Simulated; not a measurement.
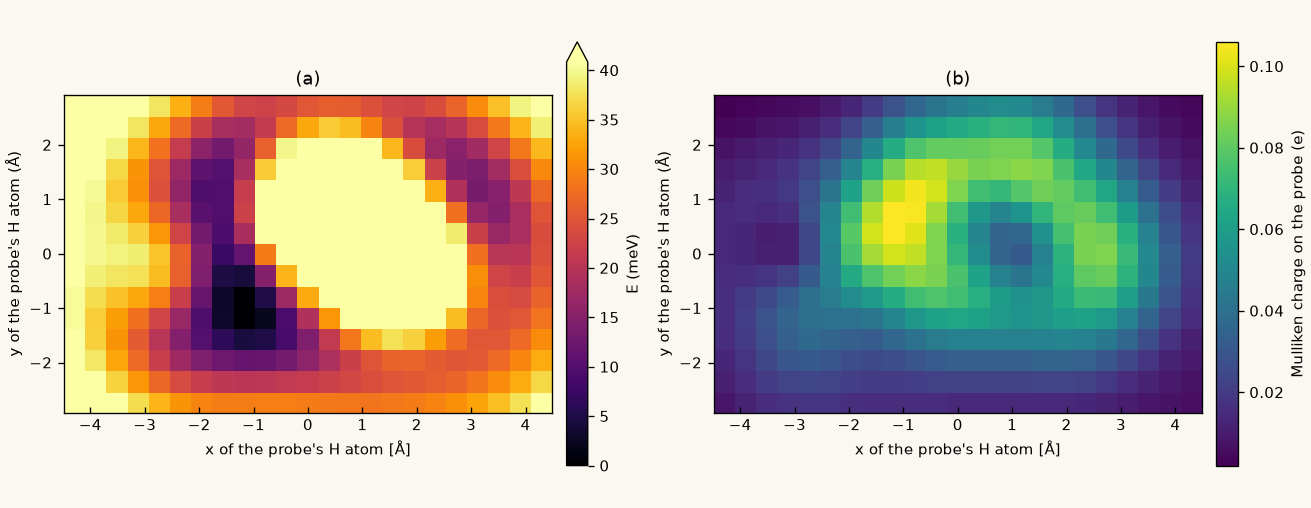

CH₂OSSi (SMILES OC=[Si]=S) with the probe H2. The probe is moved over a plane parallel to the molecule's main plane, 2.45 Å above it. First axis: x of the probe's H atom. Second axis: y of the probe's H atom. Nothing is relaxed (molecule and probe rigid, the probe upright with H nearest the plane). The grid has 23 × 15 points. Points are written as (first, second). Energies: meV, counted from the lowest grid point. All numbers below come from an electronic-structure code, RKS PBE-D4/def2-SVPD.

Panel (a) is the energy; panel (b) is the computed Mulliken charge on the probe, in e.

The picture shows one coloured cell a grid point, one colour for all values above the top of the scale.

Question: How does the Mulliken charge on the probe vary over the map, and what is it at the lowest grid point?

Answer: Leaving out the highest fifth of the energies, it runs from 0.00 e at (4.29 Å, 2.73 Å) to 0.11 e at (−1.17 Å, 0.39 Å). At the lowest grid point, (−1.17 Å, −0.78 Å), it is 0.07 e.

```
y of the probe's H atom ↓, x of the probe's H atom →  −4.29  −3.51  −2.73  −1.95  −1.17  −0.39  0.39  1.17  1.95  2.73  3.51  4.29
                                                2.73   0.00   0.00   0.01   0.01   0.03   0.04  0.05  0.05  0.04  0.02  0.01  0.00
                                                2.34   0.00   0.01   0.01   0.02   0.05   0.06  0.07  0.07  0.05  0.03  0.01  0.01
                                                1.95   0.01   0.01   0.02   0.04   0.07   0.08  0.08  0.08  0.07  0.04  0.02  0.01
                                                1.56   0.01   0.01   0.02   0.05   0.09   0.10  0.09  0.09  0.08  0.05  0.02  0.01
                                                1.17   0.01   0.02   0.03   0.06   0.10   0.10  0.07  0.08  0.08  0.06  0.03  0.01
                                                0.78   0.01   0.01   0.03   0.07   0.11   0.09  0.06  0.06  0.08  0.07  0.04  0.01
                                                0.39   0.01   0.01   0.02   0.08   0.11   0.09  0.05  0.04  0.07  0.08  0.05  0.02
                                                0.00   0.01   0.01   0.02   0.08   0.10   0.09  0.05  0.03  0.07  0.09  0.05  0.02
                                               −0.39   0.01   0.02   0.03   0.07   0.08   0.09  0.06  0.04  0.07  0.08  0.05  0.02
                                               −0.78   0.02   0.03   0.04   0.05   0.07   0.08  0.07  0.06  0.07  0.07  0.04  0.02
                                               −1.17   0.02   0.03   0.04   0.04   0.05   0.06  0.06  0.06  0.06  0.06  0.04  0.01
                                               −1.56   0.01   0.03   0.04   0.03   0.04   0.04  0.05  0.05  0.05  0.04  0.03  0.01
                                               −1.95   0.01   0.02   0.03   0.03   0.03   0.03  0.03  0.03  0.04  0.03  0.02  0.01
                                               −2.34   0.01   0.02   0.02   0.02   0.02   0.02  0.02  0.02  0.02  0.02  0.01  0.01
                                               −2.73   0.01   0.01   0.02   0.02   0.01   0.01  0.01  0.01  0.01  0.01  0.01  0.01
```

The table holds every second grid line.

Time and hardware: the run behind this (8 atoms in its input) took 21 min on one thread of Arm Neoverse V2. Launch command: `dft run input.yaml --threads 1 --pin off --max-ram 2560MiB --backend cpu --events-out ev --progress --plain --runs-dir out`. The host was shared, and the program was a development build.
